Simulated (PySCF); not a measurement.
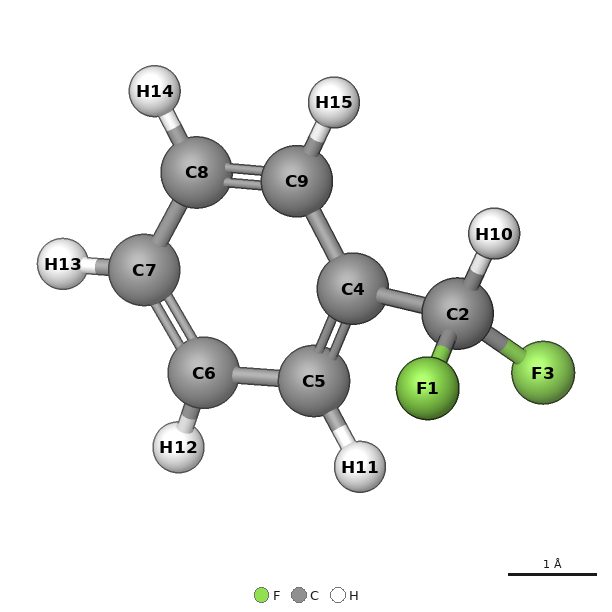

Numbered structure. Geometry: a frame of a GFN2-xTB molecular-dynamics simulation, not a minimum.

Estimate the angles F1–C2–C4, F1–C2–H10, F3–C2–H10, C4–C2–H10, C4–C5–H11, C4–C9–C8, C6–C7–C8, C6–C7–H13, C7–C6–H12, C7–C8–H14, C8–C9–H15, C9–C8–H14.

```
    angle  degrees
 F1–C2–C4    108.9
F1–C2–H10    104.2
F3–C2–H10    110.9
C4–C2–H10    114.3
C4–C5–H11    118.9
 C4–C9–C8    118.1
 C6–C7–C8    118.4
C6–C7–H13    119.4
C7–C6–H12    122.8
C7–C8–H14    124.1
C8–C9–H15    118.5
C9–C8–H14    113.0
```

Cost: the PBE0/pcSseg-1 NMR shielding run behind this (15 atoms in its input) took 21 s on one thread of Intel Xeon Platinum 8488C, with a peak memory of 0.85 GiB. The host was shared with other jobs, which can slow a run.
